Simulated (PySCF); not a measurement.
# C4H6 (1,2-butadiene) at 6 levels

Aim: a comparison of 6 runs (HF/STO-3G, B2PLYP/cc-pVDZ, BLYP/cc-pVDZ, M06-2X/cc-pVDZ, M06-L/cc-pVDZ, PBE/cc-pVDZ) of C4H6 (1,2-butadiene). The job is set up through a Python script.

The results are computed with PySCF 2.14.0.

2 further runs of the same task are left out: 2 set aside as unsound or not needed.

### 1 The molecule

The species is C4H6 (10 atoms), meant as a singlet with charge 0. As SMILES, `C=C=CC`. The C1–H6 distance was set to 1.628 Å, away from the relaxed value. At this shape a bond of the SMILES string is far longer than usual.

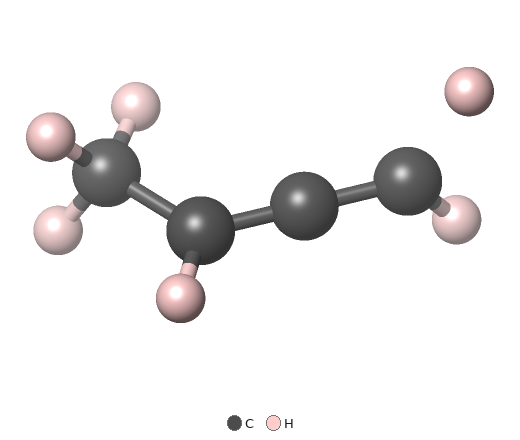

Viewed from a chosen angle; carbon dark grey, hydrogen pink.

### 2 A single-point energy at HF/STO-3G (run 1)

Input file job.py:

```python
from pyscf import gto

mol = gto.Mole()
mol.atom = '''
C       -1.131253       1.137532      -0.984614
C       -0.318113       0.153312      -0.735904
C        0.492547      -0.832508      -0.482564
C        0.410997      -1.719338       0.721406
H       -2.041643       0.986432      -1.556414
H       -0.821990       2.645600      -0.453790
H        1.290637      -1.030598      -1.196154
H        0.277637      -2.763878       0.424906
H       -0.421073      -1.434858       1.365366
H        1.334537      -1.665688       1.305366
'''
mol.basis = 'sto-3g'
mol.spin = 0
mol.max_memory = 1860
mol.verbose = 3
mol.build()

calc0 = mol.RHF()
calc0.conv_tol = 1e-10
calc0.kernel()
if not calc0.converged:
    calc0 = calc0.newton().run(calc0.mo_coeff, calc0.mo_occ)

e_final = calc0.e_tot
print('E = %.10f Eh' % e_final)
```

The run is started by

```sh
$ OMP_NUM_THREADS=1 python job.py
```

The log of the run:

```text
converged SCF energy = -152.884239056733
E = -152.8842390567 Eh
```

Wall time 0.91 s (1 thread of Arm Neoverse V1, shared host); peak memory 0.12 GiB.

### 3 A single-point energy at B2PLYP/cc-pVDZ (run 2)

Input file job.py:

```python
from pyscf import gto, dft, mp

molecule = gto.M(
    atom='''
C   -1.131253   1.137532  -0.984614
C   -0.318113   0.153312  -0.735904
C    0.492547  -0.832508  -0.482564
C    0.410997  -1.719338   0.721406
H   -2.041643   0.986432  -1.556414
H   -0.821990   2.645600  -0.453790
H    1.290637  -1.030598  -1.196154
H    0.277637  -2.763878   0.424906
H   -0.421073  -1.434858   1.365366
H    1.334537  -1.665688   1.305366
''',
    spin=0,
    max_memory=1860,
    charge=0,
    basis='cc-pvdz',
    verbose=3,
)

mf = dft.RKS(molecule, xc='0.53*HF + 0.47*B88, 0.73*LYP')
mf.grids.level = 5
mf.conv_tol = 1e-10
mf.kernel()
if not mf.converged:
    mf = mf.newton().run(mf.mo_coeff, mf.mo_occ)

pt = mp.MP2(mf, frozen=4).run()
e_final = mf.e_tot + 0.27 * pt.e_corr
print('PT2 part  %.8f' % (0.27 * pt.e_corr))
print('E = %.10f Eh' % e_final)
```

The run is started by

```sh
$ OMP_NUM_THREADS=1 python job.py
```

The log of the run:

```text
converged SCF energy = -155.535532041948
E(RMP2) = -156.212937105972  E_corr = -0.677405064023808
E(SCS-RMP2) = -156.209731356558  E_corr = -0.674199314610091
PT2 part  -0.18289937
E = -155.7184314092 Eh
```

Wall time 21 s (1 thread of Arm Neoverse V1, shared host); peak memory 0.42 GiB.

### 4 A single-point energy at BLYP/cc-pVDZ (run 3)

Input file run.py:

```python
from pyscf import gto, dft

molecule = gto.Mole()
molecule.atom = '''
C   -1.131253   1.137532  -0.984614
C   -0.318113   0.153312  -0.735904
C    0.492547  -0.832508  -0.482564
C    0.410997  -1.719338   0.721406
H   -2.041643   0.986432  -1.556414
H   -0.821990   2.645600  -0.453790
H    1.290637  -1.030598  -1.196154
H    0.277637  -2.763878   0.424906
H   -0.421073  -1.434858   1.365366
H    1.334537  -1.665688   1.305366
'''
molecule.verbose = 4
molecule.max_memory = 1860
molecule.spin = 0
molecule.charge = 0
molecule.basis = 'cc-pvdz'
molecule.build()

myscf = dft.RKS(molecule, xc='blyp')
myscf.grids.level = 5
myscf.conv_tol = 1e-10
myscf.kernel()
if not myscf.converged:
    myscf = myscf.newton().run(myscf.mo_coeff, myscf.mo_occ)

e_tot = myscf.e_tot
print('E(%s) = %.9f' % ('BLYP', e_tot))
```

The run is started by

```sh
$ OMP_NUM_THREADS=1 python run.py
```

The log of the run:

```text
PySCF version 2.14.0

[... 84 lines left out ...]
converged SCF energy = -155.825158834839
E(BLYP) = -155.825158835
```

Run time: 22 s. Hardware: 1 thread of Arm Neoverse V1, shared host; peak memory 0.42 GiB.

Runs 4 to 5 aren't shown in full; the table further down has their settings and results.

### 5 A single-point energy at PBE/cc-pVDZ (run 6)

Input file job.py:

```python
from pyscf import gto, dft

mol = gto.M(
    atom='''
C   -1.131253   1.137532  -0.984614
C   -0.318113   0.153312  -0.735904
C    0.492547  -0.832508  -0.482564
C    0.410997  -1.719338   0.721406
H   -2.041643   0.986432  -1.556414
H   -0.821990   2.645600  -0.453790
H    1.290637  -1.030598  -1.196154
H    0.277637  -2.763878   0.424906
H   -0.421073  -1.434858   1.365366
H    1.334537  -1.665688   1.305366
''',
    charge=0,
    basis='cc-pvdz',
    verbose=3,
    max_memory=1860,
)

ks = dft.RKS(mol)
ks.xc = 'pbe'
ks.grids.level = 5
ks.conv_tol = 1e-10
ks.kernel()
if not ks.converged:
    ks = ks.newton().run(ks.mo_coeff, ks.mo_occ)

etot = ks.e_tot
print('Final energy', etot)
```

The run is started by

```sh
$ OMP_NUM_THREADS=1 python job.py
```

The log of the run:

```text
converged SCF energy = -155.691215385613
Final energy -155.69121538561268
```

It took 22 s on 1 thread of Arm Neoverse V1, shared host; peak memory 0.42 GiB.

### 6 Overview of the runs

| run | level | frozen core orbitals | integration grid | energy (Eh) | dipole moment (D) | HOMO energy (eV) | LUMO energy (eV) | wall time |
| --- | --- | --- | --- | --- | --- | --- | --- | --- |
| 1 | HF/STO-3G | – | – | -152.884239 | 0.37 | -7.71 | 6.85 | 0.91 s |
| 2 | B2PLYP/cc-pVDZ | 4 | 5 | -155.718431 | 1.03 | -7.94 | 0.50 | 21 s |
| 3 | BLYP/cc-pVDZ | – | 5 | -155.825159 | 1.15 | -5.81 | -1.66 | 22 s |
| 4 | M06-2X/cc-pVDZ | – | 5 | -155.824281 | 0.88 | -8.15 | 0.06 | 42 s |
| 5 | M06-L/cc-pVDZ | – | 5 | -155.883786 | 1.10 | -6.15 | -1.55 | 44 s |
| 6 | PBE/cc-pVDZ | – | 5 | -155.691215 | 1.09 | -5.96 | -1.77 | 22 s |

### 7 Results

| quantity | value |
| --- | --- |
| run 6: total energy | -155.69122 Eh |
| run 6: dipole moment | 1.09 D |
| run 6: HOMO energy | -5.96 eV |
| run 6: LUMO energy | -1.77 eV |
| run 6: HOMO–LUMO gap | 4.19 eV |

In words: The dipole moment (its size) runs from 0.37 D (HF/STO-3G) to 1.15 D (BLYP/cc-pVDZ). The two ends differ in method and basis. The HOMO–LUMO gap runs from 4.15 eV (BLYP/cc-pVDZ) to 14.56 eV (HF/STO-3G). Totals of different functionals can't be ranked against each other. In run 1 the basis is minimal, so the values are rough. All runs together took 2.5 min, the longest 44 s.
